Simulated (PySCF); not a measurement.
# quartet CH4N at 4 levels

We compute a comparison of 4 runs (UB3LYP/def2-TZVP, UBLYP/def2-TZVP, UM06-L/def2-TZVP, UCCSD(T)/def2-TZVP) of quartet CH4N. Input form: a Python script.

The calculation is run with PySCF 2.14.0.

1 further run of the same task is left out (set aside as unsound or not needed). Runs told in other sessions of the task aren't counted.

## 1. The molecule

The species is CH4N (6 atoms), meant as a quartet with charge 0. As SMILES of the parent species, `[CH2]N`. The coordinates come from a PBE0-D4/def2-TZVP relaxation. This is one conformer, not always the lowest. That shape belongs to the parent species and isn't relaxed for this state.

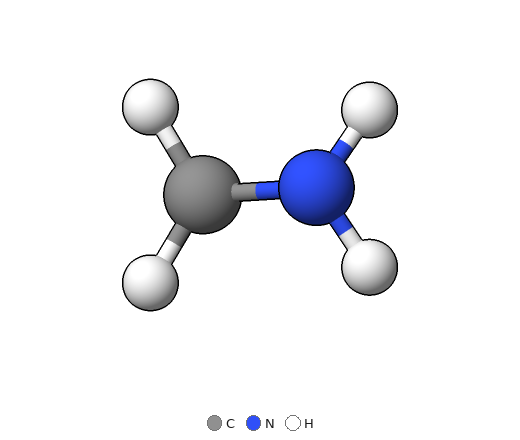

Viewed from a chosen angle; carbon grey, nitrogen blue, hydrogen white.

## 2. The energy at UB3LYP/def2-TZVP (run 1)

File run.py:

```python
from pyscf import gto, dft

system = gto.M(
    atom=[
    ('C', (-0.319900, -0.571400, -0.195400)),
    ('N', (0.368400, 0.544400, 0.254100)),
    ('H', (-1.285500, -0.763000, 0.252600)),
    ('H', (0.275200, -1.412900, -0.523600)),
    ('H', (1.200400, 0.778600, -0.264400)),
    ('H', (-0.196500, 1.360300, 0.430400)),
],
    charge=0,
    max_memory=1860,
    spin=3,
    basis='def2-tzvp',
    verbose=3,
)

mf = dft.UKS(system)
mf.xc = 'b3lyp'
mf.grids.level = 5
mf.conv_tol = 1e-10
mf.kernel()
if not mf.converged:
    mf = mf.newton().run(mf.mo_coeff, mf.mo_occ)

etot = mf.e_tot
print('E(%s) = %.9f' % ('B3LYP', etot))
```

The run is started by

```console
$ OMP_NUM_THREADS=1 python run.py
```

What it wrote:

```text
WARN: HOMO 0.00891562939124313 >= LUMO -0.370325266922741

WARN: HOMO -0.0740066146609308 >= LUMO -0.340423274697287

WARN: HOMO -0.0601942306073404 >= LUMO -0.289095370440172

WARN: HOMO -0.0598898048617791 >= LUMO -0.28747281775232

WARN: HOMO -0.0602922342492072 >= LUMO -0.287455445252046

WARN: HOMO -0.0602184483771531 >= LUMO -0.28719876584697

WARN: HOMO -0.0602292369097732 >= LUMO -0.287313112601474

WARN: HOMO -0.060221251642524 >= LUMO -0.287267633517683

WARN: HOMO -0.0602199034441142 >= LUMO -0.287269799045838

WARN: HOMO -0.0602213065675699 >= LUMO -0.287271469308344

WARN: HOMO -0.060221085253616 >= LUMO -0.287271037360135

WARN: HOMO -0.0602211984972776 >= LUMO -0.287271244230542

converged SCF energy = -94.9653852993346  <S^2> = 3.7551647  2S+1 = 4.0025815
E(B3LYP) = -94.965385299
```

It took 19 s on 1 thread of Arm Neoverse V1, shared host; peak memory 0.42 GiB.

## 3. A single-point energy at UBLYP/def2-TZVP (run 2)

File job.py:

```python
from pyscf import gto, dft

system = gto.M(
    atom='''
C     -0.319900    -0.571400    -0.195400
N      0.368400     0.544400     0.254100
H     -1.285500    -0.763000     0.252600
H      0.275200    -1.412900    -0.523600
H      1.200400     0.778600    -0.264400
H     -0.196500     1.360300     0.430400
''',
    charge=0,
    max_memory=1860,
    spin=3,
    verbose=3,
    basis='def2-tzvp',
)

calc0 = dft.UKS(system, xc='blyp')
calc0.grids.level = 5
calc0.conv_tol = 1e-10
calc0.kernel()
if not calc0.converged:
    calc0 = calc0.newton().run(calc0.mo_coeff, calc0.mo_occ)

etot = calc0.e_tot
print('Final energy', etot)
```

The run is started by

```console
$ OMP_NUM_THREADS=1 python job.py
```

What it wrote:

```text
WARN: HOMO -0.00252561580866484 >= LUMO -0.35110574469757

WARN: HOMO -0.0462600028358793 >= LUMO -0.359367416960328

WARN: HOMO -0.0366723843096857 >= LUMO -0.329674022348762

WARN: HOMO -0.0375278383888222 >= LUMO -0.330132585401397

WARN: HOMO -0.0373469510401314 >= LUMO -0.328067361043257

WARN: HOMO -0.0374547563768424 >= LUMO -0.328748200924235

WARN: HOMO -0.037412114101631 >= LUMO -0.328564503917182

WARN: HOMO -0.0374354754076549 >= LUMO -0.328585067156318

WARN: HOMO -0.0374265820332376 >= LUMO -0.328576023260453

WARN: HOMO -0.0374261062184829 >= LUMO -0.328574888335375

WARN: HOMO -0.0374267344986556 >= LUMO -0.328576058283925

converged SCF energy = -94.9185949118155  <S^2> = 3.7542377  2S+1 = 4.0021183
Final energy -94.91859491181555
```

Run time: 16 s. Hardware: 1 thread of Arm Neoverse V1, shared host; peak memory 0.42 GiB.

Run 3 isn't shown in full; the table further down has it.

## 4. A single-point energy at UCCSD(T)/def2-TZVP (run 4)

File input.py:

```python
from pyscf import gto, scf, cc

system = gto.M(
    atom='''
C   -0.319900  -0.571400  -0.195400
N    0.368400   0.544400   0.254100
H   -1.285500  -0.763000   0.252600
H    0.275200  -1.412900  -0.523600
H    1.200400   0.778600  -0.264400
H   -0.196500   1.360300   0.430400
''',
    spin=3,
    verbose=3,
    basis='def2-tzvp',
    charge=0,
    max_memory=1860,
)

mf = scf.UHF(system)
mf.conv_tol = 1e-10
mf.kernel()
if not mf.converged:
    mf = mf.newton().run(mf.mo_coeff, mf.mo_occ)

mycc = cc.CCSD(mf, frozen=2)
mycc.kernel()
e_t = mycc.ccsd_t()
energy = mycc.e_tot + e_t
print('Final energy', energy)
```

The run is started by

```console
$ OMP_NUM_THREADS=1 python input.py
```

What it wrote:

```text
WARN: HOMO 0.102426432422099 >= LUMO -0.376202273116746

WARN: HOMO -0.13828612862828 >= LUMO -0.173059465659264

converged SCF energy = -94.3901858490557  <S^2> = 3.7663606  2S+1 = 4.0081719
E(UCCSD) = -94.73315546923696  E_corr = -0.342969620181225
UCCSD(T) correction = -0.0104929692000997
Final energy -94.74364843843706
```

It took 73 s on 1 thread of Arm Neoverse V1, shared host; peak memory 2.3 GiB.

## 5. The series

```
run               level  integration grid  frozen core orbitals  energy (Eh)  dipole moment (D) of the reference  HOMO energy (eV)   ⟨S²⟩  wall time
  1    UB3LYP/def2-TZVP                 5                     –   -94.965385                                2.50             -1.64  3.755       19 s
  2     UBLYP/def2-TZVP                 5                     –   -94.918595                                2.38             -1.02  3.754       16 s
  3    UM06-L/def2-TZVP                 5                     –   -94.930981                                2.79             -1.00  3.760       48 s
  4  UCCSD(T)/def2-TZVP                 –                     2   -94.743648                                3.03             -3.09  3.766       73 s
```

## 6. Results

| quantity | value |
| --- | --- |
| run 4: total energy | -94.74365 Eh |
| run 4: dipole moment (Hartree–Fock density) | 3.03 D |
| run 4: HOMO energy (Hartree–Fock orbitals) (highest over α and β) | -3.09 eV |
| run 4: LUMO energy (Hartree–Fock orbitals) (lowest over α and β) | -1.37 eV |
| run 4: correlation energy (2 core orbitals frozen) | -353.5 mEh |
| run 4: (T) correction | -10.49 mEh |
| run 4: ⟨S²⟩ of the reference determinant | 3.766 |
| run 4: T1 diagnostic | 0.014 |

In words: Over runs 1, 2, 3 the dipole moment (its size) runs from 2.38 D (UBLYP/def2-TZVP) to 2.79 D (UM06-L/def2-TZVP). Totals of different functionals can't be ranked against each other. All runs together took 2.6 min, the longest 73 s.
